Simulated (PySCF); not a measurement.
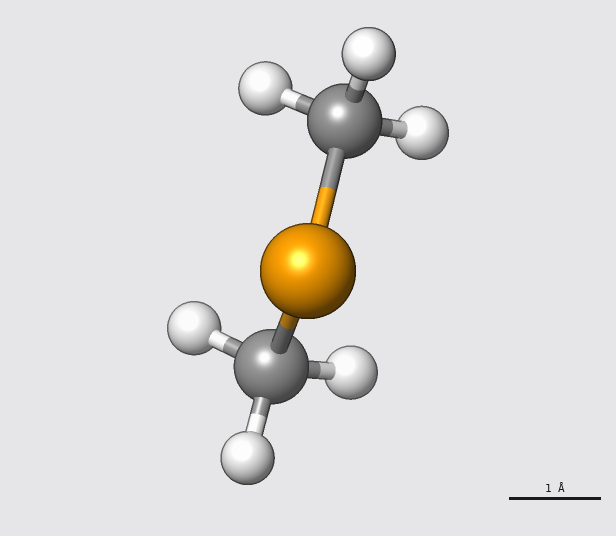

Ball-and-stick drawing of a structure. Every bond is drawn as one stick, whatever its order. Colours: carbon grey, selenium orange, hydrogen white.

The computed structure is the end point of a PBE0-D3(BJ)/def2-SVP optimisation. No frequency run is at hand to confirm it as a minimum.

**Which formula does it have?**

C₂H₆Se, 9 atoms: 2 carbon, 6 hydrogen and 1 selenium.

**Count the bonded pairs by element.**

6 C–H, 2 C–Se.

**What is its SMILES?**

C[Se]C

More results for the same structure follow; atom numbers are the same in all pictures, views and colours differ.

### Geometry

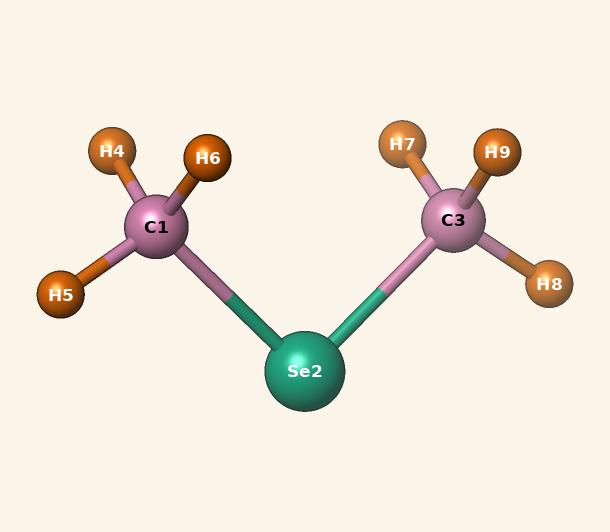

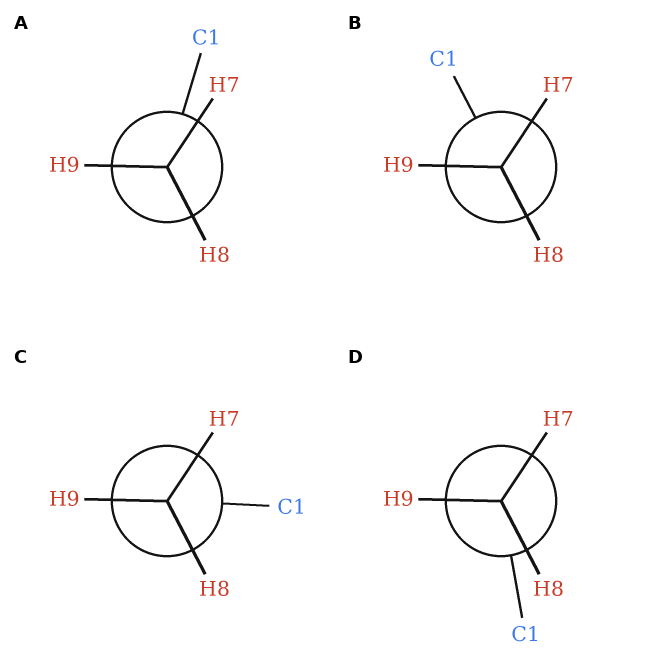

Depth is shown by fading: the farther an atom, the more it takes the colour of the background. Bonds that would overlap in a projection are set slightly apart. No frequency run is at hand to confirm it as a minimum.

**Which Newman projection shows the view along C3–Se2, with C3 in front?**

B. The torsion angle H7–C3–Se2–C1 is −61°, synclinal (gauche).

### Electronic properties

No frequency run is at hand to confirm it as a minimum. Properties computed with BHandHLYP/aug-pcX-1 (pcseg-1 on H) (def2-SVPD on Se), gas phase (PySCF 2.14.0).

**Give the dipole moment at this level.**

1.56 D.

**Give the LUMO energy (Kohn–Sham orbital) at this level.**

0.48 eV.

**Give the HOMO energy (Kohn–Sham orbital) at this level.**

−7.06 eV.

### Bond orders

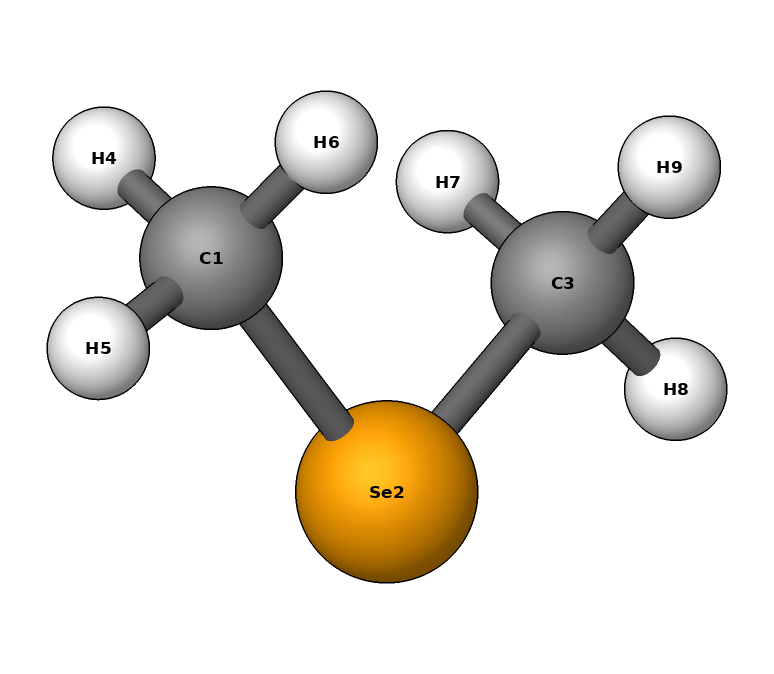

Every bond is drawn as one stick. No frequency run is at hand to confirm it as a minimum. Computed with PBE0/pcSseg-1 in acetone (IEF-PCM) (PySCF 2.14.0).

List the Mayer bond orders of C1–Se2, C1–H5, C1–H4 (one bond of each equivalent set).

```json
{"bond": "C1–Se2", "Mayer order": "1.02", "length (Å)": "1.940"}
{"bond": "C1–H5", "Mayer order": "0.95", "length (Å)": "1.099"}
{"bond": "C1–H4", "Mayer order": "0.95", "length (Å)": "1.099"}
```

### NMR shielding

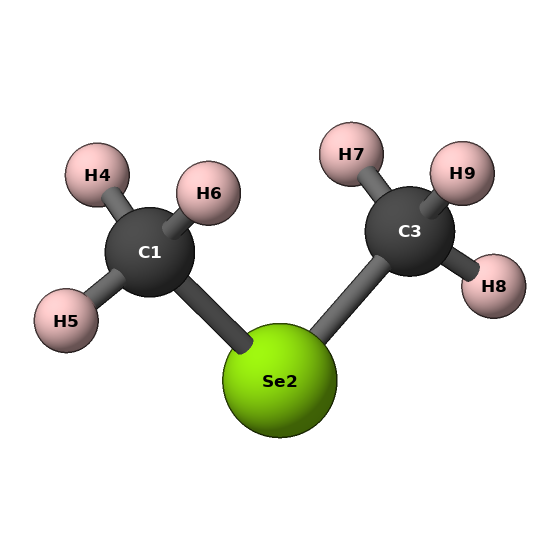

No frequency run is at hand to confirm it as a minimum. Properties computed with GIAO PBE0/pcSseg-1 NMR shielding, non-relativistic, IEF-PCM acetone (PySCF 2.14.0). Principal shieldings σ11 ≤ σ22 ≤ σ33, span Ω = σ33 − σ11, skew κ = 3(σiso − σ22)/Ω.

Give the shielding tensors of the C atoms.

```
  atom    σ11    σ22    σ33   σiso     Ω     κ
C1, C3  152.1  167.7  188.0  169.3  35.9  0.13
```

Shieldings and span in ppm.

### Excitation

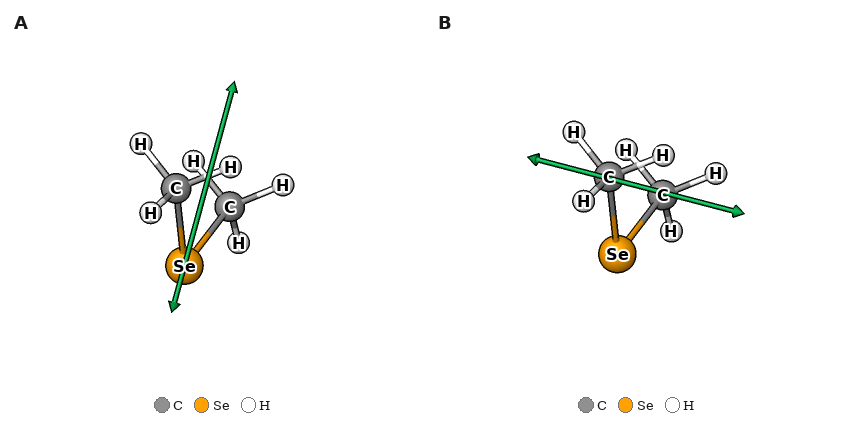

The double arrows show the directions of two transition dipoles from the ground state (lengths mean nothing). No frequency run is at hand to confirm it as a minimum. Properties computed with TDDFT CAM-B3LYP/def2-SVPD, vertical, gas phase, core orbitals frozen in the response (PySCF 2.14.0).

**One belongs to singlet state 2 and one to singlet state 4. Which is which?**

A: state 4, 6.53 eV (190 nm), oscillator strength 0.049, mainly HOMO → LUMO+3 (weight 0.99).
B: state 2, 5.59 eV (222 nm), oscillator strength 0.046, mainly HOMO → LUMO+2 (weight 0.91).

Run times: 4 timed runs behind this (inputs of 9 atoms) took 8 to 35 s of wall time each, on one thread of Arm Neoverse N1. Among them: PBE0/pcSseg-1 NMR shielding, 12 s; TDDFT CAM-B3LYP/def2-SVPD, 20 s; PBE0-D3(BJ)/def2-SVP geometry optimisation, 35 s. Each time covers all that its run computed. The hosts were shared, so the times are rough.
